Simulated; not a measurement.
**Lu3N2: from a guess to a relaxed structure**

Aim: relax a trial structure of Lu3N2 and see where it ends.

Computed with an electronic-structure code (DFT PBE, scalar-relativistic, plane waves, PAW, unless a step's input says otherwise).

### Step 1. Starting point

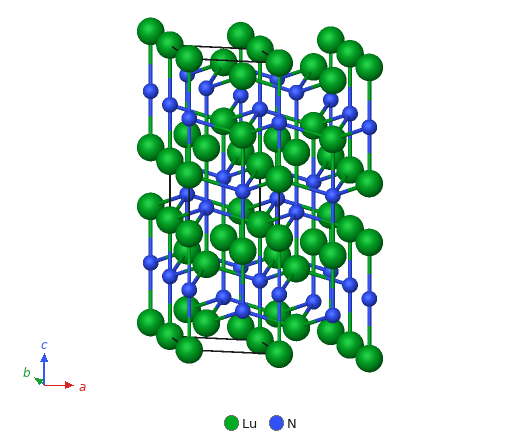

Start, viewed slightly off an axis; lutetium green, nitrogen blue. 2×2×1 cells are drawn. Atoms on the faces are drawn again on the opposite ones. The cell drawn here is the conventional one.

As a file:

```cif
data_structure
_symmetry_space_group_name_H-M 'R-3m:H'
_symmetry_Int_Tables_number 166
_cell_length_a 4.8650
_cell_length_b 4.8650
_cell_length_c 15.1032
_cell_angle_alpha 90.000
_cell_angle_beta 90.000
_cell_angle_gamma 120.000
_cell_volume 309.58
loop_
_atom_site_label
_atom_site_type_symbol
_atom_site_symmetry_multiplicity
_atom_site_Wyckoff_symbol
_atom_site_fract_x
_atom_site_fract_y
_atom_site_fract_z
_atom_site_occupancy
Lu1 Lu 3 a 0.00000 0.00000 0.00000 1
Lu2 Lu 6 c 0.33333 0.66667 0.06567 1
N1 N 6 c 0.66667 0.33333 0.12793 1
```

A structure generator made this guess: species swapped into a database cell of Li3In2 (R-3m, No. 166), with Lu on the Li sites and N on the In sites. The dimensions are guesses.

### Step 2. Probe: one point on a coarse mesh

The input, input.yaml:

```yaml
crystal:
  lattice:
    - [2.43250324, 1.4044064, 5.03441024]
    - [-2.43250324, 1.4044064, 5.03441024]
    - [0.0, -2.8088128, 5.03441024]
  atoms:
    - { symbol: Lu, position: [0.0, 0.0, 0.0] }
    - { symbol: Lu, position: [0.39899999, 0.39899999, 0.39899999] }
    - { symbol: Lu, position: [0.60100001, 0.60100001, 0.60100001] }
    - { symbol: "N", position: [0.79460001, 0.79460001, 0.79460001] }
    - { symbol: "N", position: [0.20539999, 0.20539999, 0.20539999] }
basis:
  ecutwfc: 420
kpoints:
  mp_grid: { grid: [6, 6, 6] }
hamiltonian:
  xc: pbe
scf:
  occupations: { method: gaussian, width: 0.1 }
  lower_state_search: "off"
output:
  forces: true
  stress: true
  eigenvalues: true
```

Started as:

```bash
$ dft run input.yaml --threads 1 --pin off --max-ram 2560MiB --backend cpu --events-out ev --progress --plain --runs-dir out
```

Standard output (excerpt; [...] marks lines left out):

```text
Warning: RAYON_NUM_THREADS=1 ignored (pool sized by the plan → 1); use --threads N
[...]
Pseudopotentials: kind: paw
Pseudopotential: Lu, paw, valence charge 25, recommended cutoff 420 eV (normal), Lu.paw
Pseudopotential: N, paw, valence charge 5, recommended cutoff 420 eV (normal), N.paw
Functional definition: PBE
[...]
Crystal: 5 atoms, lattice volume = 103.192 Å³
Basis set: ecut = 420 eV, 1997 PW (Γ), exchange–correlation on 80×80×80 points (8 copies of the dense FFT grid, shifted against one another)
Bands: 51, of which v1, the nominal top of the filled ones, is band 43 counted from 1 (42 counted from 0)
Symmetry: 12 space group operations
Space group: R-3m (ITA 166), of the structure as read, at distance tolerance 4.7e-5 Å
[...]
SCF converged after 10 iterations
Free energy (F): -44958.533916 eV
[...]
E sigma→0 (E₀):  -44958.522024 eV
Entropy (-TS):   -0.023785 eV (-4.757 meV/atom)
Fermi energy:    12.529257 eV
[...]
--- Forces (eV/Å), atoms counted from 1 ---
  atom   1  Lu     0.00000000    -0.00000000    -0.00000000
  atom   2  Lu     0.00000000     0.00000000     0.33876428
  atom   3  Lu     0.00000000    -0.00000000    -0.33876428
  atom   4  N     -0.00000000     0.00000000    -1.83241524
  atom   5  N      0.00000000    -0.00000000     1.83241524
[...]
--- Stress (GPa, compression-positive) ---
       -3.409103      -0.000000       0.000000
       -0.000000      -3.409103      -0.000000
        0.000000      -0.000000     -19.050505
  P = ⅓ Tr σ = -8.6229 GPa (-86.229 kbar)
--- Band table (eV; the first three rows and the last of 32) ---
[...]
```

It took 28 s on 1 thread of Intel Xeon at 2.50GHz (Skylake/Cascade Lake), shared host; peak memory 0.46 GiB.

Read-out: pressure -8.6 GPa, largest force 1.83 eV/Å, gap on this mesh none (metal). A cheap, loose relaxation comes first.

### Step 3. Coarse relaxation

Edit input.yaml of step 2 so:

```diff
@@ -24 +24,6 @@
   eigenvalues: true
+relax:
+  adjacent_minimum: "off"
+  f_tol: 0.04
+  max_steps: 70
+  cell: { stress_tol: 0.4 }
```

Started as:

```bash
$ dft run input.yaml --threads 1 --pin off --max-ram 2560MiB --backend cpu --events-out ev --progress --plain --runs-dir out
```

Standard output:

```text
Warning: RAYON_NUM_THREADS=1 ignored (pool sized by the plan → 1); use --threads N
Engine: dft, x86_64-unknown-linux-gnu
Pseudopotentials: kind: paw
Pseudopotential: Lu, paw, valence charge 25, recommended cutoff 420 eV (normal), Lu.paw
Pseudopotential: N, paw, valence charge 5, recommended cutoff 420 eV (normal), N.paw
Functional definition: PBE
  parameter kappa = 0.804
  parameter beta = 0.06672455060314922
  exchange = pbe_x(kappa = kappa, mu = beta*pi^2/3)
  correlation = pbe_c(beta = beta)
Crystal: 5 atoms, lattice volume = 103.192 Å³
Basis set: ecut = 420 eV, 1997 PW (Γ), exchange–correlation on 80×80×80 points (8 copies of the dense FFT grid, shifted against one another)
Bands: 51, of which v1, the nominal top of the filled ones, is band 43 counted from 1 (42 counted from 0)
Symmetry: 12 space group operations
Space group: R-3m (ITA 166), of the structure as read, at distance tolerance 4.7e-5 Å
k-points: 32 of 216
Non-local potential: Lu, projectors of the file, l = 0: 3, l = 1: 2, l = 2: 2, l = 3: 3
Non-local potential: N, projectors of the file, l = 0: 2, l = 1: 2, l = 2: 1
PAW form: soft (Blöchl's): semilocal exchange-correlation on the pseudo side does not see the compensation charge
PAW one-centre angular grid: Lu, 590 points (default); XC on 64 Gauss nodes
PAW one-centre angular grid: N, 110 points (default); XC on 64 Gauss nodes
Initial density: superposition of atomic densities (neutral atoms: chi_scale 0, normalization atom), corrected by the library's trained network
Initial wavefunctions: pseudopotential atomic-orbital guess
Functional: x = pbe(κ = 0.804, μ = 0.2195149727645171), c = pbe(β = 0.06672455060314922)
SCF iter   1: F=—  HF=-44958.548646 eV  |F-HF|=—  |Δ(HF+E_count)|=         —  Δρ=5.54e-3  dr2=6.40e-2  ethr=1.77e-3  ⟨swp⟩=7.1  Hψ=7033  notcnv=0
preconditioner: auto → Kerker (q_TF=auto, 2.642 Å⁻¹)  [metal: Δε(μ)=0.035 eV  Ē_g=11.798 eV  σ=0.100 eV  W_gap=0.19  n_scr=34 (ndim 8)  ℏωp=32.5 eV  f_vac=0.000  D(μ)=4.67/eV (n_scr^D=34)]
SCF iter   2: F=—  HF=-44958.536978 eV  |F-HF|=—  |Δ(HF+E_count)|=   1.17e-2  Δρ=3.08e-3  dr2=2.24e-2  ethr=7.53e-5  ⟨swp⟩=2.2  Hψ=3434  notcnv=0  defer=20
SCF iter   3: F=—  HF=-44958.538483 eV  |F-HF|=—  |Δ(HF+E_count)|=   1.50e-3  Δρ=2.05e-3  dr2=4.01e-3  ethr=2.64e-5  ⟨swp⟩=3.0  Hψ=3182  notcnv=0  defer=20
SCF iter   4: F=—  HF=-44958.534040 eV  |F-HF|=—  |Δ(HF+E_count)|=   4.44e-3  Δρ=1.02e-3  dr2=9.94e-4  ethr=4.72e-6  ⟨swp⟩=3.0  Hψ=4076  notcnv=0  defer=58
SCF iter   5: F=—  HF=-44958.533919 eV  |F-HF|=—  |Δ(HF+E_count)|=   1.21e-4  Δρ=3.30e-4  dr2=1.43e-4  ethr=1.17e-6  ⟨swp⟩=2.0  Hψ=2829  notcnv=0  defer=58
SCF iter   6: F=—  HF=-44958.533915 eV  |F-HF|=—  |Δ(HF+E_count)|=   4.06e-6  Δρ=1.73e-4  dr2=2.83e-5  ethr=1.68e-7  ⟨swp⟩=2.1  Hψ=2869  notcnv=0  defer=58
SCF iter   7: F=—  HF=-44958.533934 eV  |F-HF|=—  |Δ(HF+E_count)|=   1.86e-5  Δρ=1.13e-4  dr2=1.25e-5  ethr=3.33e-8  ⟨swp⟩=3.0  Hψ=3727  notcnv=0  defer=58
SCF iter   8: F=—  HF=-44958.533916 eV  |F-HF|=—  |Δ(HF+E_count)|=   1.76e-5  Δρ=3.50e-5  dr2=1.01e-6  ethr=1.47e-8  ⟨swp⟩=3.0  Hψ=4025  notcnv=0  defer=58
SCF iter   9: F=—  HF=-44958.533916 eV  |F-HF|=—  |Δ(HF+E_count)|=   3.94e-8  Δρ=1.88e-5  dr2=2.66e-7  ethr=1.19e-9  ⟨swp⟩=2.5  Hψ=2997  notcnv=0  defer=58
SCF iter  10: F=-44958.533916 eV  HF=-44958.533916 eV  |F-HF|=2.02e-8  |Δ(HF+E_count)|=   1.29e-8  Δρ=5.47e-6  dr2=2.97e-8  ethr=1.18e-10  ⟨swp⟩=14.8  Hψ=10837  notcnv=0
SCF 1 converged in 10 iterations: F = -44958.533916 eV  dr2 = 2.97e-8
relax step   1: F+E_penalty+E_count = -44958.53391614 eV  Δ(F+E_penalty+E_count) = +0.000e0 eV  max|allowed force component| = 1.832e0 eV/Å  Δτ_max = 0.0000 Å  P = -8.623 GPa  Ω = 103.192 Å³  (10 SCF iters, dr2 threshold 1.00e-7 eV, accepted)
[... from here on, the SCF cycles and remarks between the steps are left out ...]
relax step   2: F+E_penalty+E_count = -44959.78332145 eV  Δ(F+E_penalty+E_count) = -1.249e0 eV  max|allowed force component| = 2.070e0 eV/Å  Δτ_max = 0.1712 Å  P = -8.064 GPa  Ω = 96.661 Å³  energy of the carried Pulay correction = +8.773e-3 eV  (10 SCF iters, dr2 threshold 5.00e-7 eV, accepted)
relax step   3: F+E_penalty+E_count = -44961.05818039 eV  Δ(F+E_penalty+E_count) = -1.275e0 eV  max|allowed force component| = 1.921e0 eV/Å  Δτ_max = 0.1855 Å  P = -4.575 GPa  Ω = 90.826 Å³  energy of the carried Pulay correction = +1.711e-2 eV  (10 SCF iters, dr2 threshold 5.00e-7 eV, accepted)
relax step   4: F+E_penalty+E_count = -44961.81041707 eV  Δ(F+E_penalty+E_count) = -7.522e-1 eV  max|allowed force component| = 5.883e-1 eV/Å  Δτ_max = 0.1781 Å  P = +7.592 GPa  Ω = 86.755 Å³  energy of the carried Pulay correction = +2.324e-2 eV  (11 SCF iters, dr2 threshold 5.00e-7 eV, accepted)
relax step   5: F+E_penalty+E_count = -44961.95676950 eV  Δ(F+E_penalty+E_count) = -1.464e-1 eV  max|allowed force component| = 7.125e-1 eV/Å  Δτ_max = 0.0141 Å  P = +4.094 GPa  Ω = 90.385 Å³  energy of the carried Pulay correction = +1.776e-2 eV  (9 SCF iters, dr2 threshold 5.00e-7 eV, accepted)
relax step   6: F+E_penalty+E_count = -44962.22953872 eV  Δ(F+E_penalty+E_count) = -2.728e-1 eV  max|allowed force component| = 1.352e0 eV/Å  Δτ_max = 0.0988 Å  P = +1.878 GPa  Ω = 98.704 Å³  energy of the carried Pulay correction = +5.967e-3 eV  (10 SCF iters, dr2 threshold 5.00e-7 eV, accepted)
relax step   7: F+E_penalty+E_count = -44962.69880737 eV  Δ(F+E_penalty+E_count) = -4.693e-1 eV  max|allowed force component| = 1.887e0 eV/Å  Δτ_max = 0.2000 Å  P = -0.362 GPa  Ω = 101.840 Å³  energy of the carried Pulay correction = +1.770e-3 eV  (11 SCF iters, dr2 threshold 5.00e-7 eV, accepted)
relax step   8: F+E_penalty+E_count = -44963.23434412 eV  Δ(F+E_penalty+E_count) = -5.355e-1 eV  max|allowed force component| = 2.382e0 eV/Å  Δτ_max = 0.2000 Å  P = +0.415 GPa  Ω = 103.250 Å³  energy of the carried Pulay correction = -7.567e-5 eV  (11 SCF iters, dr2 threshold 5.00e-7 eV, accepted)
relax step   9: F+E_penalty+E_count = -44963.59283116 eV  Δ(F+E_penalty+E_count) = -3.585e-1 eV  max|allowed force component| = 4.596e-1 eV/Å  Δτ_max = 0.1941 Å  P = +0.170 GPa  Ω = 102.392 Å³  energy of the carried Pulay correction = +1.044e-3 eV  (10 SCF iters, dr2 threshold 5.00e-7 eV, accepted)
relax step  10: F+E_penalty+E_count = -44962.94899193 eV  Δ(F+E_penalty+E_count) = +6.438e-1 eV  max|allowed force component| = 2.308e0 eV/Å  Δτ_max = 0.1872 Å  P = +9.515 GPa  Ω = 106.279 Å³  energy of the carried Pulay correction = -3.957e-3 eV  (11 SCF iters, dr2 threshold 5.00e-7 eV, rejected (line search))
relax step  11: F+E_penalty+E_count = -44963.61163500 eV  Δ(F+E_penalty+E_count) = -1.880e-2 eV  max|allowed force component| = 3.668e-2 eV/Å  Δτ_max = 0.0575 Å  P = -0.081 GPa  Ω = 104.851 Å³  energy of the carried Pulay correction = -2.141e-3 eV  (14 SCF iters, accepted)
relax step  12: F+E_penalty+E_count = -44963.61155443 eV  Δ(F+E_penalty+E_count) = +8.057e-5 eV  max|allowed force component| = 1.623e-2 eV/Å  Δτ_max = 0.0027 Å  P = -0.130 GPa  Ω = 105.185 Å³  energy of the carried Pulay correction = -2.568e-3 eV  (8 SCF iters, dr2 threshold 5.00e-7 eV, accepted)
relax step  13: F+E_penalty+E_count = -44963.73368302 eV  Δ(F+E_penalty+E_count) = -1.221e-1 eV  max|allowed force component| = 2.745e-2 eV/Å  Δτ_max = 0.0000 Å  P = +1.023 GPa  Ω = 105.185 Å³  stress off target by 1.60e0 GPa  SCF on the basis re-selected at this cell (its energy is not comparable with the rows above)  (9 SCF iters)
relax step  14: F+E_penalty+E_count = -44963.75219890 eV  Δ(F+E_penalty+E_count) = -1.852e-2 eV  max|allowed force component| = 2.570e-2 eV/Å  Δτ_max = 0.0206 Å  P = +0.289 GPa  Ω = 108.697 Å³  energy of the carried Pulay correction = -4.963e-3 eV  (9 SCF iters, dr2 threshold 5.00e-7 eV, accepted)
relax step  15: F+E_penalty+E_count = -44963.75230935 eV  Δ(F+E_penalty+E_count) = -1.104e-4 eV  max|allowed force component| = 1.826e-2 eV/Å  Δτ_max = 0.0119 Å  P = -0.040 GPa  Ω = 110.716 Å³  energy of the carried Pulay correction = -8.348e-3 eV  (9 SCF iters, dr2 threshold 5.00e-7 eV, accepted)
relax step  16: F+E_penalty+E_count = -44963.76124035 eV  Δ(F+E_penalty+E_count) = -8.931e-3 eV  max|allowed force component| = 2.051e-2 eV/Å  Δτ_max = 0.0000 Å  P = -0.027 GPa  Ω = 110.716 Å³  stress off target by 1.10e-1 GPa  SCF on the basis re-selected at this cell (its energy is not comparable with the rows above)  (6 SCF iters)
basis re-selected at this cell: Δ(F+E_penalty+E_count) = -8.931e-3 eV, ΔP = +0.013 GPa vs the last step (what re-selecting the basis moved, of the pressure what is left beyond the Pulay correction that the steps carried, after the strain that the cell walked since its last selection, with what the two solves' SCF thresholds leave and, on support functions, any second-order correction that the steps lacked; it is no measure of the basis error at this ecutwfc). This SCF's stress stands 1.10e-1 GPa from its target on what of the cell is left free (relax.cell.stress_tol is 4.00e-1 GPa) and its largest allowed force component is 2.05e-2 eV/Å (relax.f_tol is 4.00e-2 eV/Å): within both
SCF converged after 6 iterations
Free energy (F): -44963.761240 eV
Harris-Foulkes:  -44963.761240 eV  (|F-HF|=2.26e-9)
Internal energy: -44963.746933 eV  (E = F + TS)
E sigma→0 (E₀):  -44963.754087 eV
Entropy (-TS):   -0.014307 eV (-2.861 meV/atom)
Fermi energy:    11.025509 eV
--- Per-component energies (eV) ---
  E_band       = -136.099200
  E_kinetic    = 1512.538484
  E_local      = -21938.892297  (includes V_loc(G=0)·N_el)
  E_nonlocal   = 1822.944452
  E_hartree    = 9187.648274
  E_xc         = -773.194311
  E_vxc        = -925.411018  (∫ρ·V_xc dr)
  E_paw        = -22376.955913  (= ΣΔE_a)
  E_vpaw       = 1017.417497  (= ΣTr[D̂ρ^β])
  E_aug_tail   = 0.000272  (compensation charges beyond the density's cutoff)
  E_ewald      = -12397.835893
  E_smearing   = -0.014307  (= −TS)
  E_closure    = 0.000000  (closes the sum)
  Σ components = -44963.761240   (vs F -44963.761240, Δ=0.00e0)
--- Forces (eV/Å), atoms counted from 1 ---
  atom   1  Lu     0.00000000     0.00000000     0.00000000
  atom   2  Lu     0.00000000    -0.00000000    -0.02051176
  atom   3  Lu    -0.00000000     0.00000000     0.02051176
  atom   4  N     -0.00000000     0.00000000     0.00566528
  atom   5  N      0.00000000    -0.00000000    -0.00566528
  max |Σ_I F_I| component: 3.47e-18 eV/Å
--- Stress (GPa, compression-positive) ---
        0.014583      -0.000000       0.000000
       -0.000000       0.014583       0.000000
        0.000000       0.000000      -0.110172
  P = ⅓ Tr σ = -0.0270 GPa (-0.270 kbar)
--- Band table (eV; the first three rows and the last of 32) ---
  k-point 0: bands = ["-44.6702", "-44.6244", "-44.6161", "-15.6584", "-15.6124", "-15.6124", "-15.5167", "-15.5167", "-15.2903", "-15.2781", "-15.2781", "-15.0804", "-1.5336", "-0.5282", "6.4136", "6.4302", "6.4335", "6.4462", "6.5001", "6.5001", "6.5012", "6.5027", "6.5068", "6.5068", "6.5110", "6.5311", "6.5446", "6.5446", "6.5618", "6.5618", "6.6210", "6.6210", "6.6961", "6.6961", "6.7826", "7.7243", "8.4434", "8.5310", "8.5310", "9.4555", "9.4555", "9.9971", "12.5223", "12.5223", "13.0383", "13.0383", "13.7320", "13.9956", "13.9956", "14.7850", "14.7850"]
[... 3 lines left out ...]
--- Relaxed structure (14 steps of the walk, 13 accepted, 2 SCFs on fresh bases) ---
  F+E_penalty+E_count = -44963.76124035 eV   max|allowed force component| = 2.051e-2 eV/Å   (the final SCF, on the basis selected at the relaxed cell)
  cell:  # Å, volume = 110.7157 Å³
    - [2.897128883922463, 1.6726581410096741, 3.8078780764587683]
    - [-2.897128883922463, 1.6726581410096741, 3.8078780764587683]
    - [1.146110167364232e-33, -3.3453162820193483, 3.8078780764587683]
  atoms:
    - { symbol: Lu, position: [2.2971555002197667e-19, 2.297155500219765e-19, 2.2971555002197667e-19] }
    - { symbol: Lu, position: [0.3661473323462851, 0.3661473323462851, 0.3661473323462851] }
    - { symbol: Lu, position: [0.633852667653715, 0.633852667653715, 0.633852667653715] }
    - { symbol: N, position: [0.8061743658767803, 0.8061743658767803, 0.8061743658767803] }
    - { symbol: N, position: [0.19382563412321957, 0.19382563412321957, 0.19382563412321957] }
```

Wall time 9.8 min (1 thread of Intel Xeon at 2.50GHz (Skylake/Cascade Lake), shared host); peak memory 0.49 GiB.

Step by step:

```
step  E - E(step 1) (eV/cell)  largest force component (eV/Å)  pressure (GPa)  volume (Å³)
   1                   0.0000                          1.8324           -8.62       103.19
   2                  -1.2494                          2.0698           -8.06        96.66
   3                  -2.5243                          1.9209           -4.57        90.83
   4                  -3.2765                          0.5883            7.59        86.76
   5                  -3.4229                          0.7125            4.09        90.39
   6                  -3.6956                          1.3522            1.88        98.70
   7                  -4.1649                          1.8872           -0.36       101.84
   8                  -4.7004                          2.3819            0.41       103.25
   9                  -5.0589                          0.4596            0.17       102.39
  10                  -4.4151                          2.3085            9.52       106.28
  11                  -5.0777                          0.0367           -0.08       104.85
  12                  -5.0776                          0.0162           -0.13       105.19
  13                  -5.1998                          0.0274            1.02       105.19
  14                  -5.2183                          0.0257            0.29       108.70
  15                  -5.2184                          0.0183           -0.04       110.72
  16                  -5.2273                          0.0205           -0.03       110.72
```

Step 1 is the start. Steps 13, 16 each repeat the geometry before them on a plane-wave basis chosen anew, so the energy can jump there without any move. Step 10 was tried and not accepted.

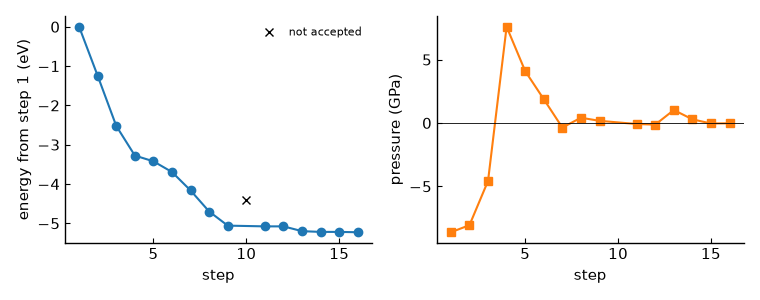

Energy and pressure along the relaxation.

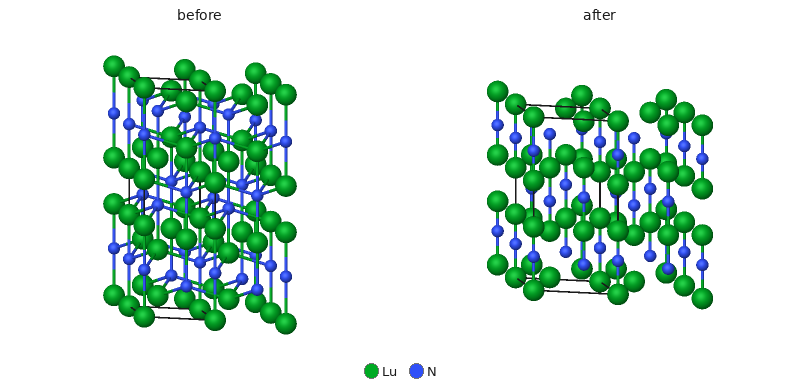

The structure before (left) and after (right) the relaxation, drawn at the same scale.

Lengths and angles in the start's conventional setting:

|  | before | after | change |
| --- | --- | --- | --- |
| a (Å) | 4.865 | 5.794 | +19.1 % |
| b (Å) | 4.865 | 5.794 | +19.1 % |
| c (Å) | 15.103 | 11.424 | -24.4 % |
| volume (Å³/atom) | 20.64 | 22.14 | +7.3 % |
| shortest distance (Å) | 2.924 | 1.969 | -32.7 % |
| space group (0.01 Å) | R-3m | R-3m | same |

Forces and stress were held to the start's 12 operations: a distortion of lower symmetry was not tested.

(Part 1 of 3 ends here.)
